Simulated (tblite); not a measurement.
## Geometry relaxation of C$_{2}$H$_{6}$Si$_{2}$

- system: C$_{2}$H$_{6}$Si$_{2}$ (1070-76-4), SMILES [SiH3]C#C[SiH3]
- method: GFN2-xTB geometry optimisation, gas phase (tblite 0.8.0)

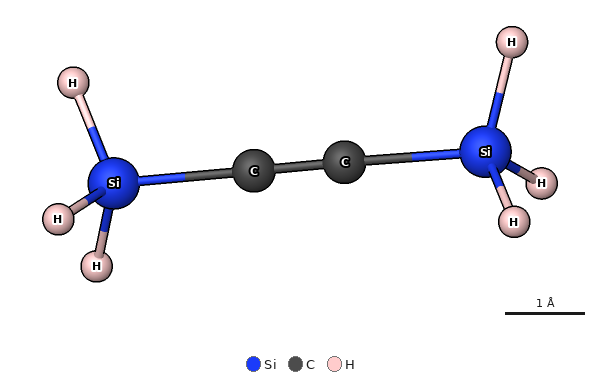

Fig. 1: The structure as given in the input (ball-and-stick view, seen at a tilt). Bond lengths as drawn: C–C 1.19 Å, C–Si 1.84 to 1.86 Å and H–Si 1.45 to 1.51 Å.

### The input
```
{"job": {"kind": "relax", "xc": "GFN2-xTB", "basis": "xTB"}, "charge": 0, "multiplicity": 1}
Si     2.415700    -0.402200     0.238300
C      0.589800    -0.062200     0.239000
C     -0.582100     0.117300     0.276000
Si    -2.401000     0.422500     0.283300
H      2.721200    -1.709200     0.873000
H      2.823000    -0.438000    -1.160600
H      3.121800     0.720000     0.866400
H     -3.020200    -0.132500    -0.922500
H     -2.647900     1.845500     0.455300
H     -3.002500    -0.351800     1.435400
```

The first line tells a small driver script what to run in tblite; the rest is the geometry in Å.

Machine: 1 CPU thread, shared host.

Run as:
```bash
OMP_NUM_THREADS=1 python <driver script> task.json out
```

### Output
```
step      E/eV     max force
  0    -291.80638    2.962
  1    -291.69827    5.519
  2    -291.86550    0.590
  3    -291.87210    0.182
  4    -291.87549    0.213
  5    -291.87966    0.238
  6    -291.88430    0.272
  7    -291.88699    0.139
  8    -291.88765    0.055
  9    -291.88785    0.042
 10    -291.88803    0.044
 11    -291.88829    0.054
 12    -291.88853    0.042
 13    -291.88868    0.029
 14    -291.88877    0.024
 15    -291.88881    0.014
 16    -291.88883    0.011
 17    -291.88885    0.013
 18    -291.88887    0.016
 19    -291.88890    0.017
 20    -291.88893    0.014
 21    -291.88896    0.012
 22    -291.88897    0.009
```

### Trajectory as extended XYZ (Å, eV, eV/Å), 10 of the 23 frames kept, from step=0 to step=22
```
10
Properties=species:S:1:pos:R:3:forces:R:3 step=0 energy=-291.80638
Si    2.4157   -0.4022    0.2383   -0.0080  -0.1280   0.0320
C     0.5898   -0.0622    0.2390    2.9120  -0.5400   0.0670
C    -0.5821    0.1173    0.2760   -2.6420   0.4420   0.0070
Si   -2.4010    0.4225    0.2833   -0.4950  -0.6480   0.6060
H     2.7212   -1.7092    0.8730   -0.1390   0.3550  -0.0660
H     2.8230   -0.4380   -1.1606    0.0460  -0.0640  -0.2080
H     3.1218    0.7200    0.8664   -0.0680  -0.0730   0.1260
H    -3.0202   -0.1325   -0.9225    0.0850   0.1030  -0.1030
H    -2.6479    1.8455    0.4553   -0.0140   0.1670  -0.0350
H    -3.0025   -0.3518    1.4354    0.3240   0.3850  -0.4260
10
Properties=species:S:1:pos:R:3:forces:R:3 step=2 energy=-291.86550
Si    2.4203   -0.4053    0.2385    0.1690  -0.0230  -0.0870
C     0.6070   -0.0666    0.2415   -0.5710   0.0100   0.1480
C    -0.5946    0.1197    0.2751    0.5800  -0.0830  -0.0600
Si   -2.4147    0.4113    0.2947   -0.2740  -0.2100   0.2590
H     2.7185   -1.7023    0.8719   -0.0870   0.1960   0.0020
H     2.8240   -0.4394   -1.1647    0.0460  -0.0630  -0.1500
H     3.1204    0.7185    0.8691   -0.0430  -0.0640   0.1230
H    -3.0186   -0.1304   -0.9246    0.0550   0.0840  -0.0900
H    -2.6482    1.8482    0.4545   -0.0110  -0.0090  -0.0390
H    -2.9965   -0.3445    1.4276    0.1350   0.1620  -0.1070
10
Properties=species:S:1:pos:R:3:forces:R:3 step=5 energy=-291.87966
Si    2.4268   -0.4030    0.2286   -0.0870   0.0890  -0.1070
C     0.6032   -0.0733    0.2533    0.1200  -0.0710   0.0640
C    -0.5923    0.1193    0.2717   -0.1520   0.0010   0.0010
Si   -2.4249    0.4002    0.3066    0.1570   0.0860  -0.1570
H     2.7115   -1.6877    0.8736   -0.0340   0.0440   0.0410
H     2.8281   -0.4451   -1.1776    0.0310  -0.0400  -0.0820
H     3.1169    0.7130    0.8803   -0.0170  -0.0310   0.0830
H    -3.0133   -0.1226   -0.9313    0.0450   0.0630  -0.0260
H    -2.6492    1.8445    0.4511   -0.0150  -0.0700  -0.0230
H    -2.9890   -0.3362    1.4274   -0.0480  -0.0720   0.2060
10
Properties=species:S:1:pos:R:3:forces:R:3 step=7 energy=-291.88699
Si    2.4275   -0.3946    0.2113   -0.0890   0.0320  -0.0060
C     0.6014   -0.0838    0.2693    0.0020   0.0020  -0.0390
C    -0.5941    0.1177    0.2685    0.0330  -0.0460   0.0320
Si   -2.4244    0.3953    0.3075    0.1000   0.0380  -0.0880
H     2.7021   -1.6700    0.8780   -0.0060  -0.0030   0.0090
H     2.8343   -0.4535   -1.1960   -0.0030   0.0010   0.0050
H     3.1121    0.7054    0.8971   -0.0130  -0.0060   0.0020
H    -3.0048   -0.1104   -0.9399    0.0210   0.0180  -0.0140
H    -2.6513    1.8360    0.4460   -0.0200   0.0080  -0.0030
H    -2.9849   -0.3328    1.4417   -0.0240  -0.0430   0.1020
10
Properties=species:S:1:pos:R:3:forces:R:3 step=10 energy=-291.88803
Si    2.4239   -0.3928    0.2098    0.0260  -0.0110   0.0020
C     0.6019   -0.0845    0.2674    0.0040   0.0030  -0.0330
C    -0.5931    0.1142    0.2706   -0.0140  -0.0260   0.0200
Si   -2.4203    0.3957    0.3053   -0.0260  -0.0120   0.0340
H     2.7004   -1.6679    0.8786   -0.0120   0.0080  -0.0010
H     2.8343   -0.4540   -1.1967   -0.0070   0.0050   0.0100
H     3.1103    0.7043    0.8984   -0.0160   0.0020  -0.0030
H    -3.0023   -0.1080   -0.9421    0.0240   0.0120  -0.0110
H    -2.6529    1.8360    0.4453   -0.0070  -0.0020  -0.0050
H    -2.9845   -0.3336    1.4472    0.0280   0.0220  -0.0140
10
Properties=species:S:1:pos:R:3:forces:R:3 step=12 energy=-291.88853
Si    2.4231   -0.3925    0.2093    0.0360  -0.0080  -0.0050
C     0.6026   -0.0844    0.2614   -0.0120  -0.0020  -0.0120
C    -0.5931    0.1080    0.2749   -0.0300  -0.0030   0.0040
Si   -2.4191    0.3949    0.3066   -0.0380   0.0070   0.0170
H     2.6979   -1.6658    0.8789   -0.0050  -0.0190   0.0110
H     2.8334   -0.4536   -1.1958    0.0060   0.0030  -0.0150
H     3.1070    0.7037    0.8988   -0.0030   0.0210   0.0080
H    -2.9976   -0.1050   -0.9451    0.0250   0.0090   0.0100
H    -2.6552    1.8361    0.4443    0.0040  -0.0220  -0.0030
H    -2.9812   -0.3320    1.4504    0.0170   0.0160  -0.0150
10
Properties=species:S:1:pos:R:3:forces:R:3 step=15 energy=-291.88881
Si    2.4243   -0.3925    0.2081   -0.0120   0.0000   0.0010
C     0.6017   -0.0851    0.2574   -0.0040  -0.0070  -0.0030
C    -0.5947    0.1041    0.2775    0.0030   0.0040  -0.0040
Si   -2.4205    0.3948    0.3082    0.0090   0.0030  -0.0040
H     2.6958   -1.6657    0.8802   -0.0010  -0.0120   0.0040
H     2.8339   -0.4534   -1.1973    0.0110   0.0020  -0.0070
H     3.1047    0.7050    0.9002   -0.0040   0.0120  -0.0010
H    -2.9926   -0.1021   -0.9464    0.0070  -0.0040   0.0010
H    -2.6564    1.8346    0.4434    0.0010   0.0060   0.0030
H    -2.9783   -0.3302    1.4524   -0.0090  -0.0050   0.0090
10
Properties=species:S:1:pos:R:3:forces:R:3 step=17 energy=-291.88885
Si    2.4240   -0.3928    0.2083   -0.0010  -0.0030  -0.0010
C     0.6013   -0.0855    0.2566    0.0020  -0.0080  -0.0010
C    -0.5950    0.1041    0.2775    0.0060   0.0040  -0.0040
Si   -2.4204    0.3951    0.3083    0.0020  -0.0020   0.0070
H     2.6956   -1.6669    0.8806   -0.0040   0.0050  -0.0040
H     2.8346   -0.4531   -1.1977    0.0070   0.0020   0.0070
H     3.1042    0.7062    0.9001   -0.0110  -0.0010  -0.0060
H    -2.9916   -0.1023   -0.9463    0.0040  -0.0050  -0.0040
H    -2.6563    1.8348    0.4436    0.0000   0.0080   0.0030
H    -2.9786   -0.3303    1.4528   -0.0050   0.0000   0.0020
10
Properties=species:S:1:pos:R:3:forces:R:3 step=20 energy=-291.88893
Si    2.4235   -0.3936    0.2080    0.0120  -0.0010  -0.0050
C     0.6010   -0.0881    0.2544    0.0030  -0.0040   0.0010
C    -0.5947    0.1043    0.2770   -0.0050   0.0030   0.0000
Si   -2.4200    0.3955    0.3097   -0.0090   0.0040   0.0030
H     2.6940   -1.6680    0.8808   -0.0020   0.0110  -0.0060
H     2.8376   -0.4523   -1.1974    0.0040  -0.0020   0.0110
H     3.1004    0.7083    0.8990   -0.0110  -0.0080  -0.0040
H    -2.9880   -0.1029   -0.9466    0.0030   0.0010   0.0080
H    -2.6562    1.8362    0.4445    0.0030  -0.0110   0.0020
H    -2.9797   -0.3302    1.4544    0.0020   0.0080  -0.0110
10
Properties=species:S:1:pos:R:3:forces:R:3 step=22 energy=-291.88897
Si    2.4237   -0.3940    0.2072   -0.0040   0.0010  -0.0020
C     0.6008   -0.0899    0.2536   -0.0020   0.0010  -0.0020
C    -0.5946    0.1048    0.2765   -0.0030  -0.0010   0.0040
Si   -2.4201    0.3957    0.3107    0.0030   0.0020  -0.0050
H     2.6930   -1.6676    0.8807    0.0040   0.0020  -0.0010
H     2.8397   -0.4521   -1.1969    0.0060  -0.0030   0.0000
H     3.0976    0.7088    0.8984   -0.0040  -0.0010   0.0020
H    -2.9858   -0.1032   -0.9464   -0.0010   0.0010   0.0080
H    -2.6560    1.8364    0.4451    0.0010  -0.0080   0.0020
H    -2.9804   -0.3296    1.4549    0.0010   0.0050  -0.0070
```

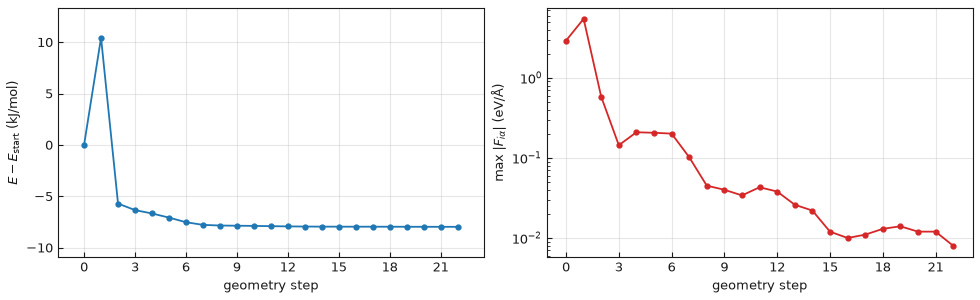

Fig. 2: Progress of the relaxation, step by step (steps are counted from 0).

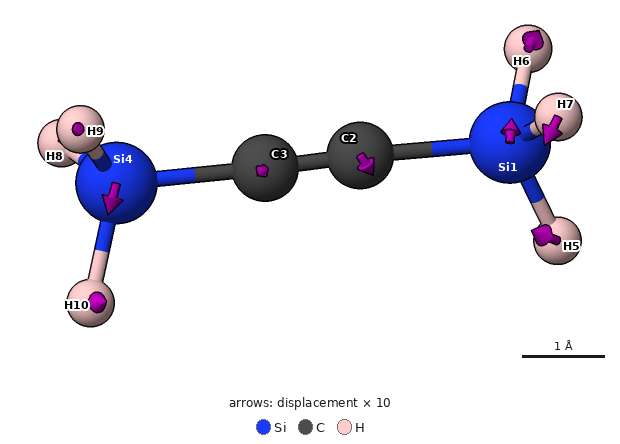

Fig. 3: The starting structure with the displacements as pink arrows, magnified 10 times (ball-and-stick view, seen at a tilt). The two geometries are laid on each other by the best rigid fit. The energy falls by 7.97 kJ/mol in 22 geometry steps. Largest force component: 2.9 eV/Å at the start, 0.008 eV/Å at the end. H8 moves most after the best rigid fit: 0.051 Å. Largest moves by element: H 0.051 Å, Si 0.043 Å, C 0.033 Å. Among the contacts that change: Si4–H10 1.513 → 1.466 Å, C2–C3 1.186 → 1.211 Å, Si1–H5 1.485 → 1.466 Å, Si4–H9 1.454 → 1.466 Å. Among the angles that change: H8–Si4–H10 105.4° → 110.7°, H6–Si1–H7 107.2° → 110.6°, H8–Si4–H9 113.3° → 110.5°. (Atoms are counted from 1 in the order of the input.)

### Results in brief

```json
{"quantity": "outcome", "value": "converged"}
{"quantity": "total energy", "value": "−291.8890 eV"}
{"quantity": "peak memory", "value": "0.19 GiB"}
```

Time and hardware: the GFN2-xTB geometry optimisation behind this (10 atoms in its input) took 0.06 s on one thread of Intel Xeon 6975P-C. The machine was shared with other jobs.
